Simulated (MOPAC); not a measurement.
C4H8Ge: excited-state calculation

- system: C4H8Ge
- method: PM7, closed shell, dispersion built in, COSMO solvent dichloromethane (MOPAC 23.2.5)

The geometry comes from this level: GFN2-xTB.

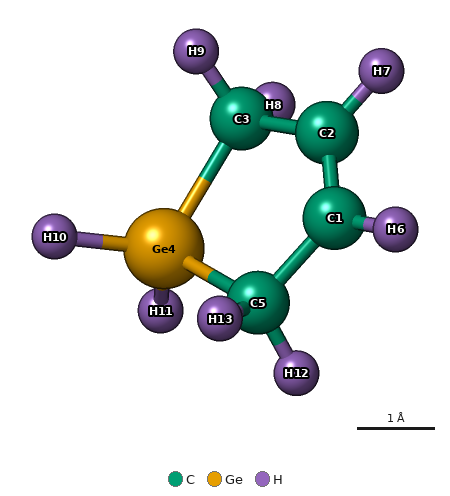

*The structure (ball-and-stick view, seen at a tilt; atoms are numbered from 1 in the order of the input). Sticks mark near contacts.*

The input (c4h8ge.mop):
```
CISDT 1SCF MECI C.I.=(3,1) EPS=8.93 N**2=2.028 PM7 AUX(PRECISION=6) T=10M THREADS=1


C    0.000000  1    0.000000  1    0.000000  1     0   0   0
C    1.322144  1    0.000000  1    0.000000  1     1   0   0
C    1.500750  1  120.714953  1    0.000000  1     2   1   0
Ge   1.982901  1  103.234305  1  359.617962  1     3   2   1
C    1.500577  1  120.718137  1    0.049103  1     1   2   3
H    1.081539  1  121.668704  1  180.056209  1     1   2   3
H    1.081528  1  121.684046  1  179.957888  1     2   1   3
H    1.091198  1  110.238891  1  238.343400  1     3   2   1
H    1.091131  1  110.168454  1  120.762588  1     3   2   1
H    1.505902  1  114.600889  1  118.856443  1     4   3   2
H    1.505680  1  114.629412  1  242.120323  1     4   3   2
H    1.091406  1  110.234060  1  121.606804  1     5   1   2
H    1.091420  1  110.190676  1  239.157906  1     5   1   2
```

File mol.sdf:
```

     RDKit          3D

 13 13  0  0  0  0  0  0  0  0999 V2000
   -0.8728    0.9757    0.4717 C   0  0  0  0  0  0  0  0  0  0  0  0
   -0.6093   -0.0604    1.2496 C   0  0  0  0  0  0  0  0  0  0  0  0
    0.3269   -1.1417    0.7951 C   0  0  0  0  0  0  0  0  0  0  0  0
    0.8681   -0.5420   -1.0158 Ge  0  0  0  0  0  4  0  0  0  0  0  0
   -0.2431    1.0953   -0.8851 C   0  0  0  0  0  0  0  0  0  0  0  0
   -1.5442    1.7640    0.7840 H   0  0  0  0  0  0  0  0  0  0  0  0
   -1.0544   -0.1624    2.2300 H   0  0  0  0  0  0  0  0  0  0  0  0
   -0.1825   -2.1067    0.7952 H   0  0  0  0  0  0  0  0  0  0  0  0
    1.1658   -1.2285    1.4874 H   0  0  0  0  0  0  0  0  0  0  0  0
    2.3437   -0.2885   -1.1773 H   0  0  0  0  0  0  0  0  0  0  0  0
    0.4768   -1.4768   -2.1294 H   0  0  0  0  0  0  0  0  0  0  0  0
   -1.0142    1.1559   -1.6551 H   0  0  0  0  0  0  0  0  0  0  0  0
    0.3392    2.0161   -0.9503 H   0  0  0  0  0  0  0  0  0  0  0  0
  2  1  2  0
  3  2  1  0
  4  3  1  0
  5  4  1  0
  5  1  1  0
  6  1  1  0
  7  2  1  0
  8  3  1  0
  9  3  1  0
 10  4  1  0
 11  4  1  0
 12  5  1  0
 13  5  1  0
M  END
$$$$
```

Machine: 1 thread of Arm Neoverse N1, 98 GiB of memory available, shared host.

Launched with:
```bash
obabel mol.sdf -omopin -xk "CISDT 1SCF MECI C.I.=(3,1) EPS=8.93 N**2=2.028 PM7 AUX(PRECISION=6) T=10M THREADS=1" -O c4h8ge.mop
mopac c4h8ge.mop
```

The program's output:
```
MOPAC v23.2.5
PM7 CALCULATION RESULTS

 *  PM7        - The PM7 Hamiltonian to be used
 *  CISDT      - C.I. USES 1, 2 AND 3 ELECTRON EXCITATIONS
 *  C.I.=(N,M) - 1 DOUBLY FILLED LEVELS USED IN A C.I. INVOLVING 3 M.O.'S
 *  EPS=8.93   - USE COSMO IMPLICIT SOLVATION MODEL
 *  N**2=2.028 - USED IN COSMO-CI
 *  1SCF       - DO 1 SCF AND THEN STOP
 *  THREADS=1  - MULTI-THREADING NOT USED
 *  AUX        - OUTPUT AUXILIARY INFORMATION
 *  MECI       - M.E.C.I. WORKING TO BE PRINTED
CISDT 1SCF MECI C.I.=(3,1) EPS=8.93 N**2=2.028 PM7 AUX(PRECISION=6) T=10M THREADS=1

  ATOM    CHEMICAL      BOND LENGTH      BOND ANGLE     TWIST ANGLE
 NUMBER    SYMBOL       (ANGSTROMS)      (DEGREES)       (DEGREES)
   (I)                     NA:I           NB:NA:I       NC:NB:NA:I       NA    NB    NC
     1       C          0.00000000  *    0.0000000  *    0.0000000  *     0     0     0
     2       C          1.32214400  *    0.0000000  *    0.0000000  *     1     0     0
     3       C          1.50075000  *  120.7149530  *    0.0000000  *     2     1     0
     4      Ge          1.98290100  *  103.2343050  *   -0.3820380  *     3     2     1
     5       C          1.50057700  *  120.7181370  *    0.0491030  *     1     2     3
     6       H          1.08153900  *  121.6687040  * -179.9437910  *     1     2     3
     7       H          1.08152800  *  121.6840460  *  179.9578880  *     2     1     3
     8       H          1.09119800  *  110.2388910  * -121.6566000  *     3     2     1
     9       H          1.09113100  *  110.1684540  *  120.7625880  *     3     2     1
    10       H          1.50590200  *  114.6008890  *  118.8564430  *     4     3     2
    11       H          1.50568000  *  114.6294120  * -117.8796770  *     4     3     2
    12       H          1.09140600  *  110.2340600  *  121.6068040  *     5     1     2
    13       H          1.09142000  *  110.1906760  * -120.8420940  *     5     1     2

          CARTESIAN COORDINATES

    NO.       ATOM           X           Y           Z

     1         C          0.0000      0.0000      0.0000
     2         C          1.3221      0.0000      0.0000
     3         C          2.0887      1.2902      0.0000
     4        Ge          0.6611      2.6664     -0.0129
     5         C         -0.7665      1.2900     -0.0011
     6         H         -0.5678     -0.9205      0.0009
     7         H          1.8902     -0.9203      0.0007
     8         H          2.7434      1.3403     -0.8715
     9         H          2.7312      1.3461      0.8801
    10         H          0.6615      3.5813      1.1832
    11         H          0.6605      3.5585     -1.2258
    12         H         -1.4207      1.3396     -0.8733
    13         H         -1.4104      1.3464      0.8783

           Empirical Formula: C4 H8 Ge  =    13 atoms

      MOLECULAR POINT GROUP   :   C2v

      RHF CALCULATION, NO. OF DOUBLY OCCUPIED LEVELS = 14

 -------------------------------------------------------------------------------
 CISDT 1SCF MECI C.I.=(3,1) EPS=8.93 N**2=2.028 PM7 AUX(PRECISION=6) T=10M THREADS=1

     1SCF WAS SPECIFIED, SO BFGS WAS NOT USED
     SCF FIELD WAS ACHIEVED

                              PM7 CALCULATION

          FINAL HEAT OF FORMATION =         21.56378 KCAL/MOL =      90.22287 KJ/MOL
          VAN DER WAALS AREA      =        130.07 SQUARE ANGSTROMS

          DIELECTRIC ENERGY       =         -0.07683 EV
          COSMO AREA              =        130.07 SQUARE ANGSTROMS
          COSMO VOLUME            =        124.70 CUBIC ANGSTROMS

          IONIZATION POTENTIAL    =          9.889943 EV          STATE:   1 SINGLET A1
          HOMO LUMO ENERGIES (EV) =         -9.890 -0.352
          NO. OF FILLED LEVELS    =         14
          MOLECULAR WEIGHT        =        128.6972         POINT GROUP:  C2v

          MOLECULAR DIMENSIONS (Angstroms)

            Atom       Atom       Distance
            H    10    H     6     4.81407
            H    13    H     8     4.46379
            H    11    H     9     3.31879

          SCF CALCULATIONS        =          2

          WALL-CLOCK TIME         =      0.020 SECONDS
          COMPUTATION TIME        =      0.017 SECONDS

  ATOM    CHEMICAL      BOND LENGTH      BOND ANGLE     TWIST ANGLE
 NUMBER    SYMBOL       (ANGSTROMS)      (DEGREES)       (DEGREES)
   (I)                     NA:I           NB:NA:I       NC:NB:NA:I       NA    NB    NC
     1       C          0.00000000  *    0.0000000  *    0.0000000  *     0     0     0
     2       C          1.32214400  *    0.0000000  *    0.0000000  *     1     0     0
     3       C          1.50075000  *  120.7149530  *    0.0000000  *     2     1     0
     4      Ge          1.98290100  *  103.2343050  *   -0.3820380  *     3     2     1
     5       C          1.50057700  *  120.7181370  *    0.0491030  *     1     2     3
     6       H          1.08153900  *  121.6687040  * -179.9437910  *     1     2     3
     7       H          1.08152800  *  121.6840460  *  179.9578880  *     2     1     3
     8       H          1.09119800  *  110.2388910  * -121.6566000  *     3     2     1
     9       H          1.09113100  *  110.1684540  *  120.7625880  *     3     2     1
    10       H          1.50590200  *  114.6008890  *  118.8564430  *     4     3     2
    11       H          1.50568000  *  114.6294120  * -117.8796770  *     4     3     2
    12       H          1.09140600  *  110.2340600  *  121.6068040  *     5     1     2
    13       H          1.09142000  *  110.1906760  * -120.8420940  *     5     1     2

                             CARTESIAN COORDINATES

   1    C        0.000000000     0.000000000     0.000000000
   2    C        1.322144000     0.000000000     0.000000000
   3    C        2.088678031     1.290223291     0.000000000
   4   Ge        0.661115991     2.666376389    -0.012870394
   5    C       -0.766517359     1.290031492    -0.001105569
   6    H       -0.567815377    -0.920495242     0.000903036
   7    H        1.890200059    -0.920334000     0.000676439
   8    H        2.743438411     1.340301916    -0.871489559
   9    H        2.731213226     1.346073792     0.880111416
  10    H        0.661523207     3.581285524     1.183240781
  11    H        0.660487678     3.558529869    -1.225773537
  12    H       -1.420724123     1.339640138    -0.873297949
  13    H       -1.410414205     1.346370839     0.878337633

           Empirical Formula: C4 H8 Ge  =    13 atoms

      MOLECULAR POINT GROUP   :   C2v

                  EIGENVALUES
 -28.88749 -24.92742 -22.37984 -17.76269 -17.50049 -16.16424 -15.37617 -13.96151
 -13.37698 -12.47804 -11.42479 -11.05564 -10.48159  -9.88994  -0.35232   0.76830
   1.06710   1.36915   4.03465   4.28251   4.46239   5.63856   5.68146   5.99651
   6.00492   6.30488   6.57633   6.63625

              NET ATOMIC CHARGES AND DIPOLE CONTRIBUTIONS

  ATOM NO.   TYPE          CHARGE      No. of ELECS.   s-Pop       p-Pop
    1          C          -0.155683        4.1557     1.08376     3.07192
    2          C          -0.155556        4.1556     1.08380     3.07176
    3          C          -0.399660        4.3997     1.05472     3.34494
    4         Ge          -0.127149        4.1271     1.00386     3.12329
    5          C          -0.399493        4.3995     1.05475     3.34474
    6          H           0.153585        0.8464     0.84642
    7          H           0.153557        0.8464     0.84644
    8          H           0.172707        0.8273     0.82729
    9          H           0.173251        0.8267     0.82675
   10          H           0.119237        0.8808     0.88076
   11          H           0.119331        0.8807     0.88067
   12          H           0.173116        0.8269     0.82688
   13          H           0.172756        0.8272     0.82724
 DIPOLE           X         Y         Z       TOTAL
 POINT-CHG.    -0.001     0.615    -0.002     0.615
 HYBRID        -0.000    -0.136     0.003     0.136
 SUM           -0.001     0.479     0.002     0.479

          ATOMIC ORBITAL ELECTRON POPULATIONS

     Atom    s        px        py        pz
    1  C   1.08376   1.01402   1.03808   1.01983
    2  C   1.08380   1.01399   1.03803   1.01974
    3  C   1.05472   1.11261   1.03706   1.19527
    4 Ge   1.00386   0.96080   1.00747   1.15502
    5  C   1.05475   1.11249   1.03698   1.19528
    6  H   0.84642
    7  H   0.84644
    8  H   0.82729
    9  H   0.82675
   10  H   0.88076
   11  H   0.88067
   12  H   0.82688
   13  H   0.82724

          MULTI-ELECTRON CONFIGURATION INTERACTION CALCULATION

          COMPONENT OF SPIN  =  0.0

           NO OF CONFIGURATIONS CONSIDERED = 9

 CONFIGURATIONS CONSIDERED IN C.I.
 M.O. NUMBER :        14  15  16
          ENERGY

              1        1   0   0
          0.0000       1   0   0

              2        1   0   0
          4.4062       0   1   0

              3        1   0   0
          5.5685       0   0   1

              4        0   1   0
          4.4062       1   0   0

              5        0   1   0
         12.2657       0   1   0

              6        0   1   0
         13.0531       0   0   1

              7        0   0   1
          5.5685       1   0   0

              8        0   0   1
         13.0531       0   1   0

              9        0   0   1
         14.4615       0   0   1

  STATE       ENERGY (EV)        Q.N.  SPIN   SYMMETRY              POLARIZATION
         ABSOLUTE     RELATIVE                                X           Y           Z

    1+   -0.000116    0.000000     1+  SINGLET     A1
    2     4.100960    4.101076     1   TRIPLET     A2
    3     4.152344    4.152460     1   SINGLET     A2
    4     5.215065    5.215181     1   TRIPLET     B1
    5     5.278274    5.278390     1   SINGLET     B1        0.0000      0.0000      0.0163
    6    10.891159   10.891275     2   SINGLET     A1
    7    11.102007   11.102123     1   TRIPLET     B2
    8    12.681083   12.681199     1   SINGLET     B2
    9    13.458572   13.458688     3   SINGLET     A1
           The "+" symbol indicates the root used.

 *                    *
 * JOB ENDED NORMALLY *
 *                    *

 TOTAL JOB TIME:             0.03 SECONDS

 == MOPAC DONE ==
```

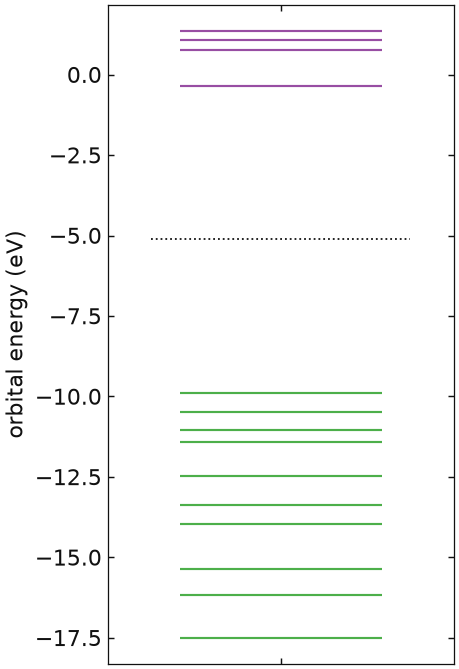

*Orbital energies near the frontier; the dotted line parts filled from empty levels, and levels within 0.02 eV of each other stand side by side.*

Highest filled −9.89 eV, lowest empty −0.35 eV, 9.54 eV apart.

Key numbers:

```tsv
quantity	value
outcome	converged
heat of formation	21.56 kcal/mol
basis functions	28
HOMO	−9.89 eV
LUMO	−0.35 eV
dipole moment	0.48 D
peak memory	0.12 GiB
```

MOPAC's energies along a path are heats of formation.
